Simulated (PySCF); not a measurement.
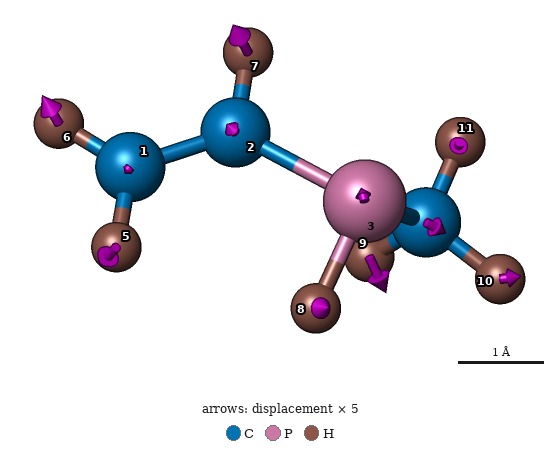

This is a relaxation of C$_{3}$H$_{7}$P. The starting structure is drawn; purple arrows show the displacements, magnified 5 times. The two geometries are superimposed by the best rigid fit.

A ball-and-stick model, seen at a tilt.

The start comes from GFN2-xTB. Its atoms were then displaced at random by about 0.01 Å.

Method: PySCF, PBE0-D3(BJ)/def2-SVP geometry optimisation, gas phase. 

What did the optimiser do to the structure, and how much energy did it gain?

The atom that moves furthest after the best rigid fit is an H atom (0.11 Å). Largest moves by element: H 0.11 Å, C 0.06 Å, P 0.04 Å. Some distances before and after: C–H 1.041 → 1.095 Å, C–P 1.810 → 1.857 Å, C–H 1.062 → 1.099 Å, H–P 1.406 → 1.429 Å. Bond angles that change, for instance: C–P–C 97.2° → 100.5°, C–C–H 123.9° → 121.4°, H–C–H 105.1° → 107.5°. The energy falls by 13.9 kJ/mol in 5 geometry steps. The run took 16 s on 1 thread of Arm Neoverse V1, with other jobs on the host.
